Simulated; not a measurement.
# A thicker film of NaH (110) from two thinner ones

In a field along its normal an insulating film takes a dipole p. Written as a length, p/(ε₀AE), it should grow by 1 − 1/ε for each ångström added.

Set-up. Plane waves with PAW datasets (the program's set soft_2), PBEsol; rocksalt films relaxed at a bulk in-plane lattice constant near the measured one, then held in weak fields of both signs with a dipole correction (A is the cell's area, E the outer field).

| run | distance between the outer atoms (Å) | p/(ε₀AE) (Å) |
| --- | --- | --- |
| 5 units | 6.555 | 6.648 |
| 8 units | 11.606 | 10.116 |
| 12 units | 18.340 | ? |

**Question.** What value belongs in the row marked “?”, and how far can the other rows tell?

Two rows fix a line: slope = (10.116 − 6.648) / (11.606 − 6.555) = 0.6866, intercept 2.1473. That slope means ε = 1/(1 − 0.6866) = 3.19. At 18.340 it gives 0.6866 × 18.340 + 2.1473 = 14.740 Å, beyond the rows fitted. Rounding of the rows alone allows about ±0.003 Å there; two rows can't show whether the line holds.

The run itself gives 14.768 Å: a miss of +0.028 Å, or 0.2 % of the value. The length is met to within 1 %, though ε is more sensitive than the length: the two thickest films give ε = 3.23.

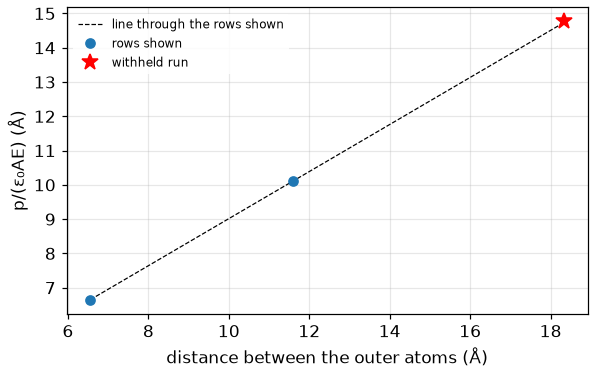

The fit and the withheld run.

Caveats: This is the electronic response alone. A unit is one step of the cut along the normal (a plane, a pair of planes or a cell), and the layers relax along it, away from their bulk spacing where the functional's lattice constant differs from the one held.

Measured cost of this study's runs, whether or not they are used above (PBEsol, NaH, k-mesh 8×6×1, cutoff 420 eV), all on 4 threads of Intel Xeon Platinum 8488C (Sapphire Rapids), shared host:

| run | atoms | runs | wall time |
| --- | --- | --- | --- |
| relaxation of atoms | 10 | 3 | 13 to 16 s each |
| SCF | 10 | 3 | 4.9 to 5.7 s each |
| relaxation of atoms | 16 | 1 | 30 s |
| SCF | 16 | 3 | 9.8 to 13 s each |
| relaxation of atoms | 24 | 3 | 49 to 73 s each |
| SCF and DOS | 24 | 1 | 21 s |
| SCF | 24 | 2 | 24 s each |
